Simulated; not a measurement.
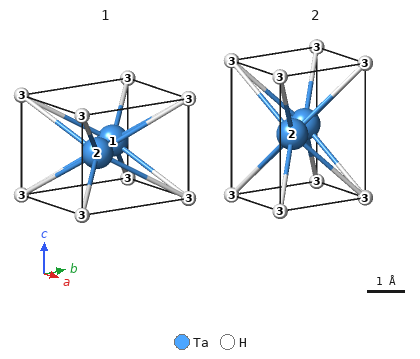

Two geometries of solid Ta$_{2}$H (a generated structure, set up in P6/mmm) (coarse preliminary run), drawn at one scale. One is the start of a relaxation, the other its converged end. Style: ball-and-stick. Shown: the cell of the calculation, slightly off an axis.

The calculation used an electronic-structure code, DFT PBE, scalar-relativistic, plane waves, PAW. Settings: plane-wave cutoff 420 eV; k-point mesh 6 × 6 × 6; occupations gaussian; smearing width 0.1 eV; no spin polarisation; cell and atoms relaxed; force threshold 0.04 eV/Å; at most 70 steps.

> Which geometry has the lower energy?

Structure 1 is the relaxed one. Over 9 accepted moves (11 points after the start) the energy falls by 7.210 eV per cell of the calculation. All forces vanish by symmetry, so only the cell relaxes. The pressure goes from 61.35 to 0.06 GPa. The SCF was repeated twice at an unchanged geometry on a basis and grid sized afresh for the cell, which shifted the energy by 33.5 meV per cell of the calculation at most. The atoms keep their places relative to the cell (all moves are under 0.005 Å). Cell: a = b 3.664 → 4.571 Å (+24.8 %), c 3.664 → 2.719 Å (−25.8 %). Volume +15.5 %. Among the contacts that change: Ta1–Ta1 3.664 → 2.719 Å, Ta1–Ta2 2.116 → 2.639 Å, Ta1–H3 2.799 → 2.969 Å. The space group stays P6/mmm (No. 191).

Run time: the PBE cell relaxation behind this (3 atoms in its input) took 8.9 s of wall time on one thread of Intel Xeon 6975P-C (Granite Rapids), with a peak memory of 0.38 GiB. Launch command: `dft run input.yaml --threads 1 --pin off --max-ram 2560MiB --backend cpu --events-out ev --progress --plain --runs-dir out`. The host was shared with other jobs. The program was a development build.
